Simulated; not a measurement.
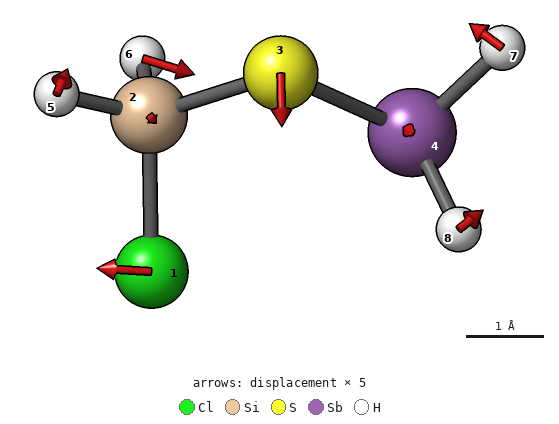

This is a relaxation of SiSbH4SCl. The starting structure is drawn; red arrows show the displacements, 5 times their true length. The two geometries are superimposed by the best rigid fit.

A ball-and-stick model, seen face on.

The start comes from PBE-D4/def2-SVP.

These are results of RKS PBE0-D4/def2-TZVP, not measurements. Settings: force threshold 0.005 eV/Å; at most 150 steps.

What happened in the run?

Answer. Cl1 moves most after the best rigid fit: 0.15 Å. By element the largest moves are Cl 0.15 Å, S 0.15 Å, H 0.15 Å, Sb 0.04 Å, Si 0.03 Å. Near-neighbour distances that change, for instance: S3–Sb4 2.503 → 2.443 Å, Cl1–Si2 2.095 → 2.061 Å, Sb4–H7 1.738 → 1.710 Å, Si2–S3 2.136 → 2.109 Å. Over 12 accepted moves (13 points after the start) the energy falls by 5.30 kJ/mol. Largest force component: 0.75 eV/Å at the start, 0.0017 eV/Å at the end. The line search rejected the trial step at point 5 of the run, counted from 0. The run took 46 s on 4 threads of Arm Neoverse V2 (shared host).
